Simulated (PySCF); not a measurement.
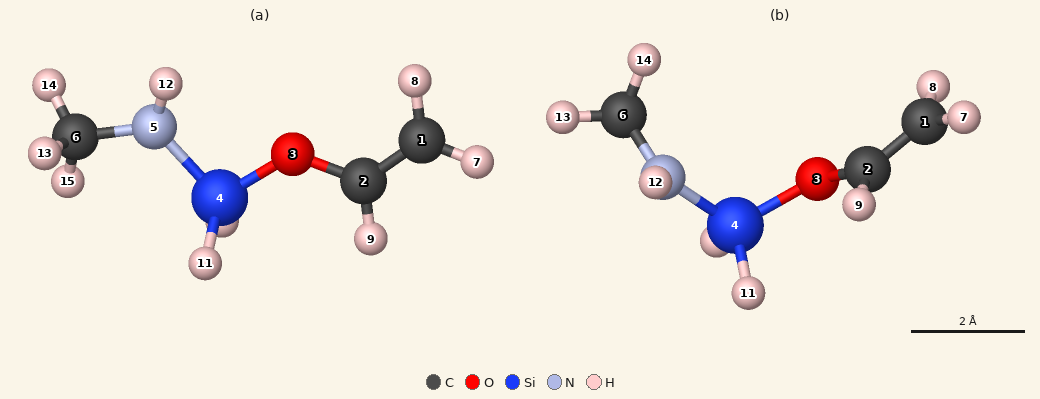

The structure of C3H9NOSi before (left) and after (right) a relaxation, at one scale.

A ball-and-stick model, seen at a tilt.

The start comes from GFN2-xTB. Its atoms were then displaced at random by about 0.01 Å.

Computed with PySCF 2.14.0, density-fitted response routines, PBE0-D3(BJ)/def2-SVP geometry optimisation, gas phase. 

What changed between the two?

Answer. The energy falls by 43.5 kJ/mol in 23 geometry steps. The atom that moves furthest after the best rigid fit is an H atom (2.00 Å). By element the largest moves are H 2.00 Å, N 1.02 Å, O 0.87 Å, C 0.64 Å, Si 0.53 Å. Among the contacts that change: O–Si 1.585 → 1.687 Å, C–H 1.066 → 1.101 Å, H–Si 1.453 → 1.484 Å, H–Si 1.478 → 1.493 Å. Bond angles that change, for instance: O–Si–N 100.1° → 116.1°, O–Si–H 113.3° → 102.7°, N–Si–H 115.0° → 106.5°. Among other motions, groups turn about O–Si by about 100°.

Timing: the PBE0-D3(BJ)/def2-SVP geometry optimisation behind this (15 atoms in its input) needed 2.6 min on one thread of Arm Neoverse V2, with a peak memory of 0.56 GiB. The host was shared with other jobs.
